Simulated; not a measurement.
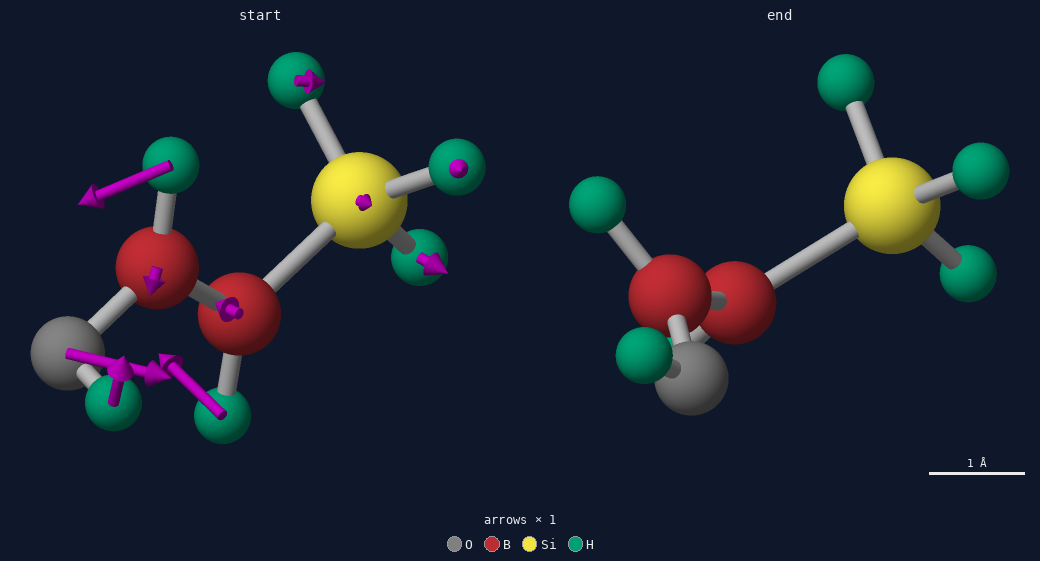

The structure of B2SiH6O (coarse preliminary run) before (left) and after (right) a relaxation, at one scale. The purple arrows give the displacements, at their true length.

The picture is a ball-and-stick view, seen from a free direction.

The start comes from a force field.

Method: RKS PBE-D4/def2-SVP. Set-up: force threshold 0.03 eV/Å; at most 200 steps.

### Summarise the run.

The O atom moves most after the best rigid fit: 1.21 Å. Largest moves by element: O 1.21 Å, H 1.15 Å, B 0.39 Å, Si 0.18 Å. Near-neighbour distances that change, for instance: H–Si 1.400 → 1.508 Å, B–H 1.179 → 1.238 Å, B–Si 1.964 → 2.022 Å, H–O 1.025 → 0.974 Å. Among the angles between lasting bonds that change: B–Si–H 105.5° → 115.5°, O–B–B 117.9° → 126.4°, B–B–H 120.9° → 114.2°. Among other motions, groups turn about B–B by about 90°, B–O by about 90°, B–Si by about 40°. Over 14 accepted moves (15 points after the start) the energy falls by 1.631 eV. Largest force component: 1.8 eV/Å at the start, 0.011 eV/Å at the end. The line search rejected the trial step at point 14 of the run, counted from 0. Cost: 25 s on 2 threads of Arm Neoverse V1 (shared host).
